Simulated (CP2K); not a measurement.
# The C K edge of dimethyl sulfite in the gas phase

The C K edge of one free molecule of dimethyl sulfite (C₂H₆O₃S), computed by linear-response time-dependent DFT in CP2K (PBE with 45 % exact exchange, aug-cc-pVDZ basis) at a relaxed geometry; the core level is corrected by the GW2X method. Each line is drawn as a Gaussian of 0.6 eV full width. The dashed line marks the ionisation threshold.

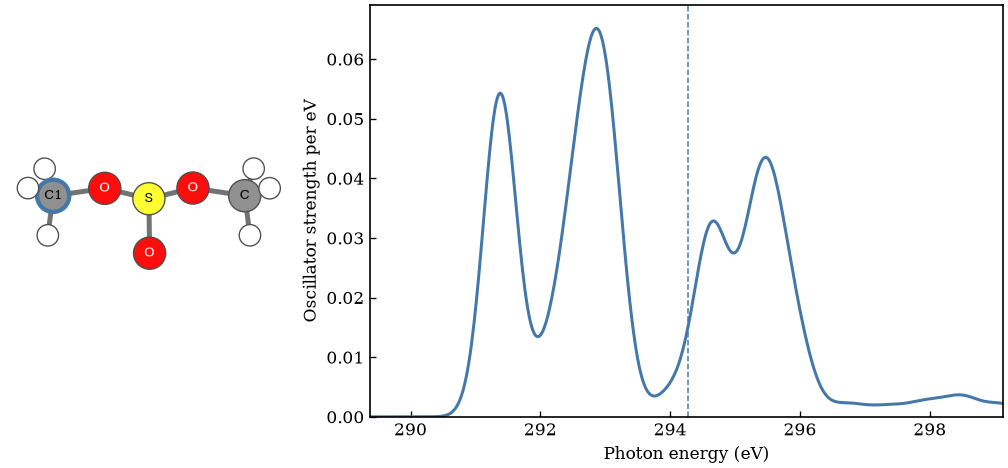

The first maximum lies at 291.4 eV, 2.9 eV below the threshold at 294.3 eV. C1 stands for two atoms with the same bonds; the curves are for one atom. Against measured spectra such C 1s lines come out up to 2.5 eV too high, by how much varies from molecule to molecule. Vibrations aren't included. Above the threshold the continuum is cut into single lines by the finite basis, so their positions mean little.

Measured cost: 31 s on 2 threads of Arm Neoverse V1, shared host (CP2K, core-level spectrum, PBEh(45%), all-electron, C2H6O3S, 12 atoms, basis aug-cc-pVDZ).
